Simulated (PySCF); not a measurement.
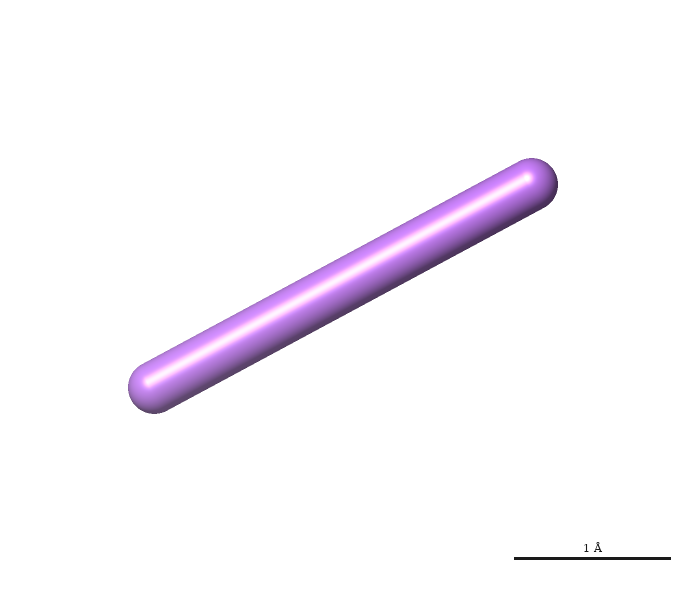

Rendered structure (stick style). Colours: lithium purple.

Computed geometry: PBE0-D3(BJ)/def2-SVP optimisation. No frequency run is at hand to confirm it as a minimum.

Describe the molecule.

The molecule is Li2. SMILES: `[Li][Li]`. This geometry has D∞h symmetry.

Time and hardware: the PBE0-D3(BJ)/def2-SVP geometry optimisation behind this (2 atoms in its input) took 1.3 s of wall time on one thread of Intel Xeon at 2.8 GHz, with a peak memory of 0.22 GiB. The host was shared, so the time is rough.
